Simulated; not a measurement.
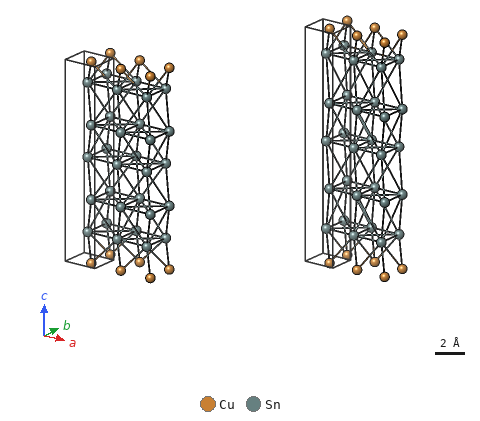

Two geometries of solid CuSn$_{5}$ (a generated structure, set up in P-6m2), drawn at one scale. One is the start of a relaxation, the other its converged end. Style: ball-and-stick. Shown: the cell of the calculation, repeated 3 × 2 × 1 with one cell outlined, slightly off an axis.

Computed with an electronic-structure code, DFT PBE, scalar-relativistic, plane waves, PAW. Settings: plane-wave cutoff 420 eV; k-point mesh 12 × 12 × 4; occupations gaussian; smearing width 0.1 eV; no spin polarisation; cell and atoms relaxed; force threshold 0.01 eV/Å; at most 80 steps.

Q: Which geometry has the lower energy?

A: The left one is the relaxed one. The largest moves relative to the cell, 0.045 Å, are those of Sn atoms. Cu stays in place. Cell: a = b 3.238 → 3.470 Å (+7.2 %), c 16.948 → 14.588 Å (−13.9 %). Volume −1.1 %. Near-neighbour distances that change, for instance: Sn–Sn 3.744 → 3.370 Å, Sn–Sn 3.612 → 3.360 Å, Sn–Sn 3.238 → 3.470 Å, Cu–Sn 2.841 → 2.752 Å. Among the angles between lasting bonds that change: Sn–Cu–Sn 97.7° → 86.5°, Sn–Cu–Sn 69.5° → 78.2°, Cu–Sn–Cu 69.5° → 78.2°. The space group stays P-6m2 (No. 187). Over 9 accepted moves (12 points after the start) the energy falls by 37.9 meV per atom. The largest force component goes from 0.047 to 0.001 eV/Å. The pressure goes from 0.14 to 0.00 GPa. The line search rejected the trial step at point 9 of the run, counted from 0. At 2 points the geometry stayed and the basis and grid were re-selected for the new cell (energy shift of 0.1 meV per atom at most each time).

Timing: a run of the PBE cell relaxation behind this (6 atoms in its input) took 13 min of wall time on one thread of Arm Neoverse V2, with a peak memory of 0.63 GiB. Command: `dft run input.yaml --threads 1 --pin off --max-ram 2560MiB --backend cpu --events-out ev --progress --plain --runs-dir out`. The host was shared with other jobs. The program was a development build.
